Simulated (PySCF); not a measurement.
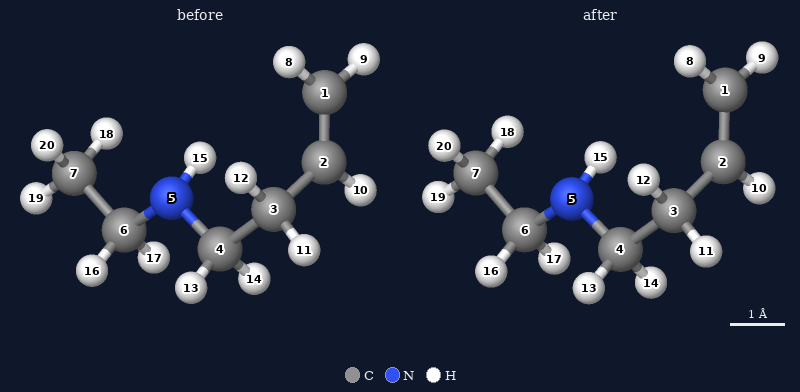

The structure of C$_{6}$H$_{13}$N before (left) and after (right) a relaxation, at one scale.

A ball-and-stick model, seen at a tilt.

The start comes from GFN2-xTB. Its atoms were then displaced at random by about 0.01 Å.

Method: PBE0-D3(BJ)/def2-SVP geometry optimisation, gas phase (PySCF). 

**What changed between the two?**

After 6 geometry steps the energy has fallen by 4.58 kcal/mol. H14 moves most after the best rigid fit: 0.11 Å. Largest moves by element: H 0.11 Å, C 0.05 Å, N 0.01 Å. Near-neighbour distances that change, for instance: C3–C4 1.580 → 1.526 Å, C1–C2 1.296 → 1.335 Å, C4–H13 1.072 → 1.105 Å, C1–H9 1.117 → 1.093 Å. Bond angles that change, for instance: H11–C3–H12 110.8° → 107.5°, H13–C4–H14 108.4° → 105.8°, C2–C1–H8 123.9° → 121.3°.

Cost: the PBE0-D3(BJ)/def2-SVP geometry optimisation behind this (20 atoms in its input) took 1.8 min of wall time on one thread of Intel Xeon Platinum 8488C, with a peak memory of 0.66 GiB. The host was shared with other jobs, which can slow a run.
